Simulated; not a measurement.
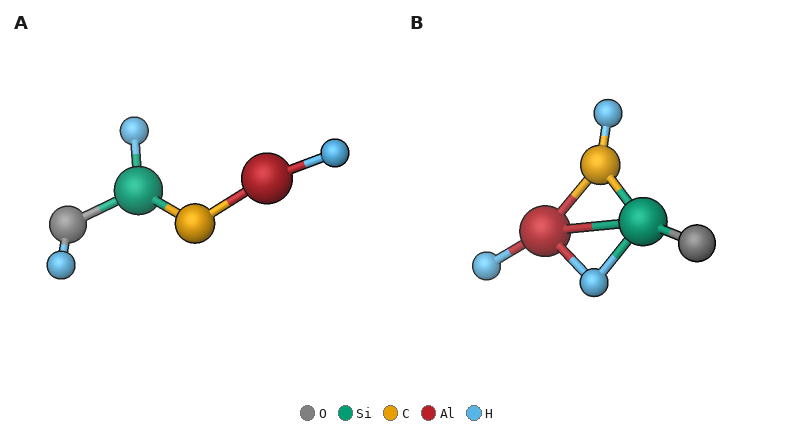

2 stationary structures of one formula. Geometries: PBE0-D4/def2-TZVP. Electronic energies: RHF-CCSD(T) (frozen core)/def2-TZVPP, without zero-point energy. No frequency run is at hand to confirm each as a minimum. Each is one conformer, not always the lowest.

### Rank them by energy, lowest first.

B is lowest (Cs); A lies 0.873 eV above it.

Give E(B) − E(A) in eV at these levels too: B3LYP-D4/def2-TZVPP; PBE0-D4/def2-TZVPP; PBE-D4/def2-TZVPP; RHF-CCSD(T) (frozen core)/def2-TZVPP; ωB97M-V/def2-TZVPP; r2SCAN-D4/def2-TZVPP; PBE0-D4/def2-TZVP.

```csv
level,E(B) − E(A) (eV)
B3LYP-D4/def2-TZVPP,−0.895
PBE0-D4/def2-TZVPP,−0.969
PBE-D4/def2-TZVPP,−1.001
RHF-CCSD(T) (frozen core)/def2-TZVPP,−0.873
ωB97M-V/def2-TZVPP,−0.961
r2SCAN-D4/def2-TZVPP,−1.016
PBE0-D4/def2-TZVP,−0.999
```

Time and hardware: 14 timed runs behind this (inputs of 7 atoms) took 2 to 40 s of wall time each (median 4.8 s), on 2 threads of Arm Neoverse V1. The hosts were shared, so the times are rough. The program was a development build.
